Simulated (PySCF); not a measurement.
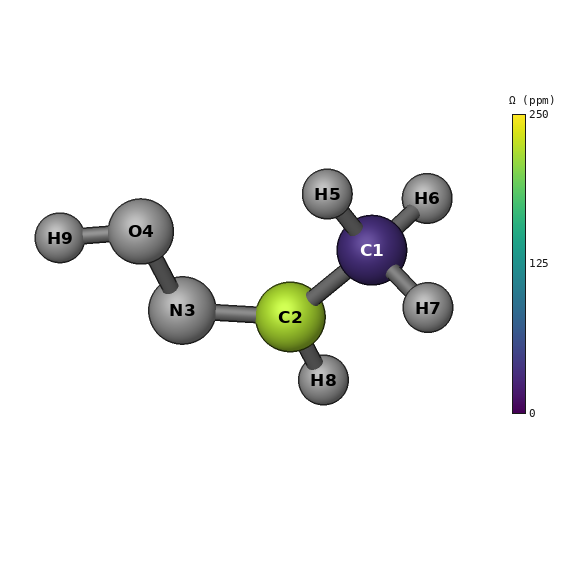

The C atoms are coloured by the span of their shielding tensor. The computed structure is the end point of a PBE0-D3(BJ)/def2-SVP optimisation. No frequency run is at hand to confirm it as a minimum. Method: GIAO ωB97X-D/pcSseg-2 NMR shielding, non-relativistic, gas phase (PySCF 2.14.0). Principal shieldings σ11 ≤ σ22 ≤ σ33, span Ω = σ33 − σ11, skew κ = 3(σiso − σ22)/Ω.

**Which C atom has the most anisotropic shielding?**

C2, with a span of 219 ppm.

Give the shielding tensors of the C atoms.

| atom | σ11 | σ22 | σ33 | σiso | Ω | κ |
| --- | --- | --- | --- | --- | --- | --- |
| C1 | 151.0 | 183.2 | 184.6 | 172.9 | 33.6 | −0.92 |
| C2 | −96.2 | 56.8 | 123.0 | 27.9 | 219.2 | −0.40 |

Shieldings and span in ppm.

Timing: the wB97X-D/pcSseg-2 NMR shielding run behind this (9 atoms in its input) took 20 s of wall time on one thread of Arm Neoverse V1, with a peak memory of 0.86 GiB. The host was shared with other jobs.
